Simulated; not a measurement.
# singlet SiCl2OF+ at 5 levels

We compute a comparison of 5 runs (B2PLYP/cc-pVDZ, PBE-QIDH/cc-pVDZ, PBE0/cc-pVDZ, revPBE/cc-pVDZ, RPA@PBE0/cc-pVDZ) of singlet SiCl2OF+. 

The calculation is run with an electronic-structure code.

70 further runs of the same task are left out: 10 that didn't finish, 60 set aside as unsound or not needed. Runs told in other sessions of the task aren't counted.

## 1. The molecule

SiCl2OF+ has 5 atoms, charge +1, and is taken as a singlet. As SMILES of the parent species, `[O][Si](F)(Cl)Cl`. The shape is that of a PBE0-D4/def2-TZVP optimisation. That shape belongs to the parent species and isn't relaxed for this state.

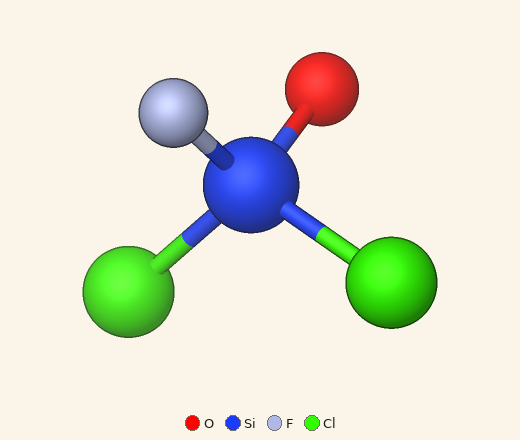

The structure, seen from a chosen angle (oxygen red, silicon blue, fluorine light blue, chlorine green).

## 2. The energy at B2PLYP/cc-pVDZ (run 1)

Contents of run.yaml:

```yaml
crystal:
  periodic: [false, false, false]
  atoms:
    - {symbol: O, position_ang: [1.205200, -1.120900, 0.351000]}
    - {symbol: Si, position_ang: [0.002000, -0.037300, 0.071900]}
    - {symbol: F, position_ang: [-0.944500, 0.175500, 1.311100]}
    - {symbol: Cl, position_ang: [-1.088600, -0.815800, -1.428500]}
    - {symbol: Cl, position_ang: [0.875700, 1.725000, -0.347000]}
basis:
  gaussian:
    orbitals: cc-pVDZ
hamiltonian:
  xc: {name: B2PLYP}
correlation:
  frozen_orbitals: {Cl: 5, F: 1, O: 1, Si: 5}
total_charge: 1
output: {orbitals: {seedname: orbitals}}
accuracy: high
```

On the command line:

```
dft run run.yaml --threads 1 --pin off --max-ram 3480MiB --events-out events.jsonl --progress --plain --runs-dir runs
```

Output:

```text
Warning: RAYON_NUM_THREADS=1 ignored (pool sized by the plan → 1); use --threads N
Functional definition: B2PLYP
  name "B2PLYP"
  parameter a = 0.53
  parameter c = 0.27
  exchange = (1 - a)*b88_x + a*exact_x
  correlation = (1 - c)*lyp_c + c*(mp2_os + mp2_ss)
1762 factors; integrals over basis functions are off by at most 3.0e-9 eV
mean field evaluation 1: about -37635.6890 eV, gradient 8.5e1 eV
mean field evaluation 2: about -37635.9937 eV, gradient 8.5e1 eV
mean field evaluation 4: about -37646.4643 eV, gradient 4.7e1 eV
mean field evaluation 8: about -37654.9923 eV, gradient 2.0e0 eV
mean field evaluation 16: about -37655.0864 eV, gradient 1.1e-1 eV
mean field evaluation 32: about -37655.0875 eV, gradient 2.1e-4 eV
mean field evaluation 64: about -37654.0527 eV, gradient 1.5e1 eV
mean field evaluation 96: about -37655.0559 eV, gradient 8.5e-1 eV
mean field -37655.08747573 eV, -1383.7989411981 hartree, gradient 4.6e-8 eV, S^2 0.000000; 4 other end points of the search recorded, 0 dependent functions left out; unrestricted orbitals would lower it
17 core orbitals not correlated: weight in the atoms' cores, before any rotation towards them, 1.000 or more for the frozen orbitals, at most 0.000 for the correlated occupied ones
reference -37655.08749810 eV, -1383.7989420200 hartree; 15, 15 occupied and 50, 50 virtual orbitals, 1762 factors
second order -26.48795519 eV of doubles, -0.00000000 eV of singles
Total energy: -37662.23924600 eV, -1384.0617639078 hartree
```

Wall time 29 s (1 thread of Arm Neoverse V1, shared host); peak memory 0.36 GiB.

## 3. A single-point energy at PBE-QIDH/cc-pVDZ (run 2)

Contents of job.yaml:

```yaml
crystal:
  periodic: [false, false, false]
  atoms:
    - {symbol: O, position_ang: [1.205200, -1.120900, 0.351000]}
    - {symbol: Si, position_ang: [0.002000, -0.037300, 0.071900]}
    - {symbol: F, position_ang: [-0.944500, 0.175500, 1.311100]}
    - {symbol: Cl, position_ang: [-1.088600, -0.815800, -1.428500]}
    - {symbol: Cl, position_ang: [0.875700, 1.725000, -0.347000]}
basis:
  gaussian: {orbitals: cc-pVDZ}
total_charge: 1
output: {orbitals: {seedname: orbitals}}
correlation: {frozen_orbitals: {Cl: 5, F: 1, O: 1, Si: 5}}
accuracy: high
hamiltonian: {xc: {name: PBE-QIDH}}
```

On the command line:

```
dft run job.yaml --threads 1 --pin off --max-ram 3480MiB --events-out events.jsonl --progress --plain --runs-dir runs
```

Output, cut to the lines that bear on the results:

```text
Warning: RAYON_NUM_THREADS=1 ignored (pool sized by the plan → 1); use --threads N
Functional definition: PBE-QIDH
  name "PBE-QIDH"
[...]
1762 factors; integrals over basis functions are off by at most 3.0e-9 eV
[...]
mean field -37642.50412313 eV, -1383.3365115195 hartree, gradient 7.2e-8 eV, S^2 0.000000; 4 other end points of the search recorded, 0 dependent functions left out; unrestricted orbitals would lower it
17 core orbitals not correlated: weight in the atoms' cores, before any rotation towards them, 1.000 or more for the frozen orbitals, at most 0.000 for the correlated occupied ones
reference -37642.50412395 eV, -1383.3365115496 hartree; 15, 15 occupied and 50, 50 virtual orbitals, 1762 factors
second order -23.39329201 eV of doubles, -0.00000000 eV of singles
Total energy: -37650.30188796 eV, -1383.6230740912 hartree
```

It took 30 s on 1 thread of Arm Neoverse V1, shared host; peak memory 0.34 GiB.

## 4. The energy at PBE0/cc-pVDZ (run 3)

Contents of molecule.yaml:

```yaml
crystal:
  periodic: [false, false, false]
  atoms:
    - {symbol: O, position_ang: [1.205200, -1.120900, 0.351000]}
    - {symbol: Si, position_ang: [0.002000, -0.037300, 0.071900]}
    - {symbol: F, position_ang: [-0.944500, 0.175500, 1.311100]}
    - {symbol: Cl, position_ang: [-1.088600, -0.815800, -1.428500]}
    - {symbol: Cl, position_ang: [0.875700, 1.725000, -0.347000]}
basis:
  gaussian: {orbitals: cc-pVDZ}
total_charge: 1
hamiltonian: {xc: {name: PBE0}}
accuracy: high
output: {orbitals: {seedname: orbitals}}
```

On the command line:

```
dft run molecule.yaml --threads 1 --pin off --max-ram 3480MiB --events-out events.jsonl --progress --plain --runs-dir runs
```

Output:

```text
Warning: RAYON_NUM_THREADS=1 ignored (pool sized by the plan → 1); use --threads N
Functional definition: PBE0
  name "PBE0"
  parameter a = 0.25
  parameter kappa = 0.804
  parameter beta = 0.06672455060314922
  exchange = (1 - a)*pbe_x(kappa = kappa, mu = beta*pi^2/3) + a*exact_x
  correlation = pbe_c(beta = beta)
1762 factors; integrals over basis functions are off by at most 3.0e-9 eV
mean field evaluation 1: about -37638.5273 eV, gradient 9.3e1 eV
mean field evaluation 2: about -37437.5172 eV, gradient 2.1e2 eV
mean field evaluation 4: about -37649.1853 eV, gradient 6.6e1 eV
mean field evaluation 8: about -37660.2500 eV, gradient 6.4e0 eV
mean field evaluation 16: about -37660.5694 eV, gradient 8.7e-2 eV
mean field evaluation 32: about -37660.5701 eV, gradient 7.2e-5 eV
mean field evaluation 64: about -37659.8803 eV, gradient 7.3e0 eV
mean field -37660.57013708 eV, -1384.0004252864 hartree, gradient 2.4e-8 eV, S^2 0.000000; 4 other end points of the search recorded, 0 dependent functions left out
reference -37660.57013911 eV, -1384.0004253611 hartree; 32, 32 occupied and 50, 50 virtual orbitals, 1762 factors
Total energy: -37660.57013911 eV, -1384.0004253611 hartree
```

It took 17 s on 1 thread of Arm Neoverse V1, shared host; peak memory 0.29 GiB.

Run 4 isn't shown in full; the table further down has it.

## 5. The energy at RPA@PBE0/cc-pVDZ (run 5)

molecule.yaml: that of step 4 with these lines changed.

```diff
@@ -1 +1,4 @@
+basis:
+  gaussian:
+    orbitals: cc-pVDZ
 crystal:
@@ -8,7 +11,8 @@
     - {symbol: Cl, position_ang: [0.875700, 1.725000, -0.347000]}
-basis:
-  gaussian: {orbitals: cc-pVDZ}
 total_charge: 1
-hamiltonian: {xc: {name: PBE0}}
+hamiltonian:
+  xc: pbe0
+correlation:
+  method: rpa
+  frozen_orbitals: {Cl: 5, F: 1, O: 1, Si: 5}
 accuracy: high
-output: {orbitals: {seedname: orbitals}}
```

On the command line:

```
dft run molecule.yaml --threads 1 --pin off --max-ram 3480MiB --events-out events.jsonl --progress --plain --runs-dir runs
```

Output, cut to the lines that bear on the results:

```text
Warning: RAYON_NUM_THREADS=1 ignored (pool sized by the plan → 1); use --threads N
Functional definition: PBE0
  name "PBE0"
[...]
1762 factors; integrals over basis functions are off by at most 3.0e-9 eV
[...]
mean field -37660.57013708 eV, -1384.0004252864 hartree, gradient 3.0e-8 eV, S^2 0.000000; 6 other end points of the search recorded, 0 dependent functions left out; unrestricted orbitals would lower it
[...]
unrestricted determinant -37604.04137231 eV, -1381.9230314976 hartree, S^2 1.0194
17 core orbitals not correlated: weight in the atoms' cores, before any rotation towards them, 1.000 or more for the frozen orbitals, at most 0.000 for the correlated occupied ones
reference -37600.50927811 eV, -1381.7932294301 hartree; 15, 15 occupied and 50, 50 virtual orbitals, 1762 factors
Total energy: -37629.58868843 eV, -1382.8618780485 hartree
```

It took 31 s on 1 thread of Arm Neoverse V1, shared host; peak memory 0.38 GiB.

## 6. All runs side by side

```
run             level  frozen core orbitals   energy (Eh)  HOMO energy (eV)  LUMO energy (eV)  HOMO–LUMO gap (eV)  wall time
  1    B2PLYP/cc-pVDZ                    17  -1384.061764            -17.67            -13.92                3.75       29 s
  2  PBE-QIDH/cc-pVDZ                    17  -1383.623074            -18.58            -13.66                4.92       30 s
  3      PBE0/cc-pVDZ                     –  -1384.000425            -16.59            -14.86                1.73       17 s
  4    revPBE/cc-pVDZ                     –  -1384.340859                 –                 –                   –       16 s
  5  RPA@PBE0/cc-pVDZ                    17  -1382.861878                 –                 –                   –       31 s
```

## 7. What came out

```
                               quantity           value
                    run 5: total energy  -1382.86188 Eh
run 5: RPA correlation energy (valence)     -1068.6 mEh
```

What this shows: Over runs 1, 2, 3 the HOMO–LUMO gap runs from 1.73 eV (PBE0/cc-pVDZ) to 4.92 eV (PBE-QIDH/cc-pVDZ). A double hybrid's value is that of its SCF part. Totals of different functionals can't be ranked against each other. In runs 1, 2, 5 the log says that unrestricted orbitals would lower the reference, so the values rest on an unstable closed-shell determinant (other closed-shell runs at this shape may share the fault). All runs together took 2.1 min, the longest 31 s.
